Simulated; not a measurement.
# Hf2Br3: one candidate structure

Aim: relax Hf2Br3 from this start, Mg3P2 type (Pn-3m, No. 224), and see where it ends.

Method: DFT PBE, scalar-relativistic, plane waves, PAW.

### 1 The system as given

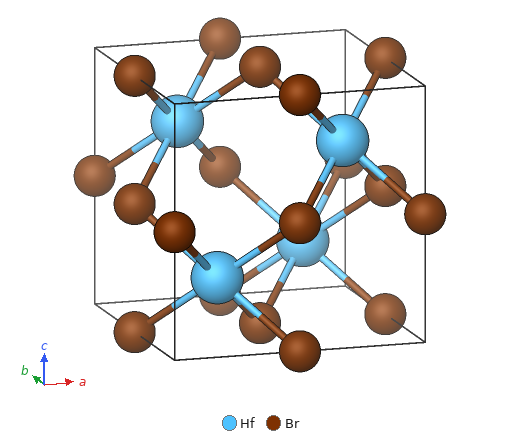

The starting structure, seen slightly off an axis (hafnium blue, bromine brown). Atoms on the faces are drawn again on the opposite ones.

Structure file:

```
Hf Br
1.0
     6.64861    0.00000    0.00000
     0.00000    6.64861    0.00000
     0.00000    0.00000    6.64861
Hf Br
4 6
Direct
  0.25000 0.25000 0.25000
  0.25000 0.75000 0.75000
  0.75000 0.75000 0.25000
  0.75000 0.25000 0.75000
  0.00000 0.50000 0.50000
  0.00000 0.50000 0.00000
  0.50000 0.00000 0.50000
  0.00000 0.00000 0.50000
  0.50000 0.00000 0.00000
  0.50000 0.50000 0.00000
```

### 2 Probe: one point at the start

File input.yaml:

```yaml
crystal:
  lattice:
    - [6.648614005, 0.0, 0.0]
    - [0.0, 6.648614005, 0.0]
    - [0.0, 0.0, 6.648614005]
  atoms:
    - { symbol: Hf, position: [0.25, 0.25, 0.25] }
    - { symbol: Hf, position: [0.25, 0.75, 0.75] }
    - { symbol: Hf, position: [0.75, 0.75, 0.25] }
    - { symbol: Hf, position: [0.75, 0.25, 0.75] }
    - { symbol: Br, position: [0.0, 0.5, 0.5] }
    - { symbol: Br, position: [0.0, 0.5, 0.0] }
    - { symbol: Br, position: [0.5, 0.0, 0.5] }
    - { symbol: Br, position: [0.0, 0.0, 0.5] }
    - { symbol: Br, position: [0.5, 0.0, 0.0] }
    - { symbol: Br, position: [0.5, 0.5, 0.0] }
basis:
  ecutwfc: 420
kpoints:
  mp_grid: { grid: [4, 4, 4] }
hamiltonian:
  xc: pbe
scf:
  occupations: { method: gaussian, width: 0.1 }
  lower_state_search: "off"
output:
  forces: true
  stress: true
  eigenvalues: true
```

Command:

```sh
> dft run input.yaml --threads 1 --pin off --max-ram 2560MiB --backend cpu --events-out ev --progress --plain --runs-dir out
```

What it wrote, cut to the lines that bear on the results:

```text
Warning: RAYON_NUM_THREADS=1 ignored (pool sized by the plan → 1); use --threads N
[...]
Pseudopotentials: kind: paw
Pseudopotential: Hf, paw, valence charge 26, recommended cutoff 420 eV (normal), Hf.paw
Pseudopotential: Br, paw, valence charge 7, recommended cutoff 420 eV (normal), Br.paw
Functional definition: PBE
[...]
Crystal: 10 atoms, lattice volume = 293.896 Å³
Basis set: ecut = 420 eV, 5743 PW (Γ), exchange–correlation on 90×90×90 points (8 copies of the dense FFT grid, shifted against one another)
Bands: 88, of which v1, the nominal top of the filled ones, is band 73 counted from 1 (72 counted from 0)
Symmetry: 48 space group operations
Space group: Pn-3m (ITA 224), of the structure as read, at distance tolerance 6.6e-5 Å
[...]
Entropy (-TS):   -0.088551 eV (-8.855 meV/atom)
Fermi energy:    10.025391 eV
[...]
--- Forces (eV/Å), atoms counted from 1 ---
  atom   1  Hf     0.00000000    -0.00000000     0.00000000
  atom   2  Hf     0.00000000    -0.00000000     0.00000000
  atom   3  Hf     0.00000000    -0.00000000     0.00000000
  atom   4  Hf     0.00000000    -0.00000000    -0.00000000
  atom   5  Br     0.00000000     0.00000000    -0.00000000
  atom   6  Br     0.00000000    -0.00000000    -0.00000000
  atom   7  Br     0.00000000     0.00000000     0.00000000
  atom   8  Br     0.00000000     0.00000000     0.00000000
[...]
--- Stress (GPa, compression-positive) ---
       -3.972752      -0.000000       0.000000
       -0.000000      -3.972752       0.000000
        0.000000       0.000000      -3.972752
  P = ⅓ Tr σ = -3.9728 GPa (-39.728 kbar)
--- Band table (eV; the first three rows and the last of 10) ---
[...]
```

It took 18 s on 1 thread of Arm Neoverse V2, shared host; peak memory 0.58 GiB.

From the probe: pressure -4.0 GPa, largest force 0.00 eV/Å, gap on this mesh none (metal). By this gap the next run takes a mesh of 6×6×6.

(Part 1 of 3 ends here.)
